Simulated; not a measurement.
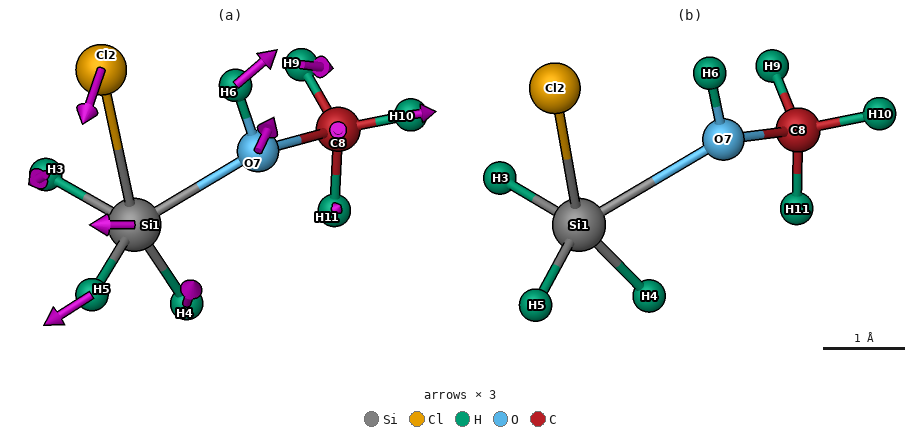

The structure of CH₇ClOSi before (left) and after (right) a saddle-point search, at one scale. The purple arrows give the displacements, 3 times their true length.

A ball-and-stick model, seen at a tilt.

Theory: RKS BLYP-D4/def2-SVPD.

Input file:
```yaml
crystal:
  periodic: [false, false, false]
  atoms:
    - {symbol: Si, position_ang: [-0.712748, 1.108681, -0.283381]}
    - {symbol: Cl, position_ang: [1.181735, 1.463783, -1.785296]}
    - {symbol: H, position_ang: [-1.406784, 0.794773, -1.570560]}
    - {symbol: H, position_ang: [-1.656992, 0.511102, 0.783541]}
    - {symbol: H, position_ang: [-0.747434, 2.521815, -0.006367]}
    - {symbol: H, position_ang: [1.244031, 0.084062, -0.495598]}
    - {symbol: O, position_ang: [0.622945, 0.022726, 0.232184]}
    - {symbol: C, position_ang: [0.458993, -1.428168, 0.696300]}
    - {symbol: H, position_ang: [0.269628, -2.032926, -0.229612]}
    - {symbol: H, position_ang: [1.191708, -1.735879, 1.258765]}
    - {symbol: H, position_ang: [-0.567356, -1.388225, 1.299195]}
basis:
  gaussian: {orbitals: def2-SVPD}
hamiltonian: {xc: {name: BLYP}, dispersion: d4}
saddle:
  f_tol: 0.02
  max_steps: 40
  mode_guess:
    - [-0.1173, -0.1811, 0.2645]
    - [0.3822, -0.2913, -0.0454]
    - [0.1494, -0.1479, 0.0961]
    - [-0.2276, -0.0290, 0.1860]
    - [0.1969, -0.1577, 0.0484]
    - [-0.1319, 0.4348, -0.3797]
    - [-0.1534, 0.1067, 0.0089]
    - [-0.0483, 0.0798, -0.0390]
    - [0.0623, 0.0743, -0.0643]
    - [-0.0352, 0.1480, -0.0139]
    - [-0.0771, -0.0365, -0.0617]
```

Launched with:
```bash
dft run in.yaml --threads 4 --pin off --events-out ev --progress --plain --max-ram 9574MiB
```

Q: Summarise the run.

A: The relaxation stopped without meeting its thresholds, so the last structure isn't shown to be converged. It used up its limit of 40 steps. The largest move after the best rigid fit is that of Cl2, 0.30 Å. By element the largest moves are Cl 0.30 Å, H 0.24 Å, Si 0.20 Å, O 0.19 Å, C 0.09 Å. Among the contacts that change: Cl2–H6 1.890 → 2.205 Å, Si1–O7 1.797 → 2.085 Å, C8–H10 0.974 → 1.104 Å, Si1–Cl2 2.444 → 2.332 Å. Among the angles between lasting bonds that change: H4–Si1–O7 91.3° → 78.5°, Cl2–Si1–H3 82.0° → 93.7°, Cl2–Si1–H4 162.6° → 152.3°. Over 39 geometry steps the energy falls by 0.863 eV. Largest force component: 7.6 eV/Å at the start, 0.081 eV/Å at the end.

Time and hardware: a run of the calculation behind this (11 atoms in its input) lasted 2.5 min of wall time on 4 threads of Arm Neoverse V2. The host was shared, and the program was a development build.
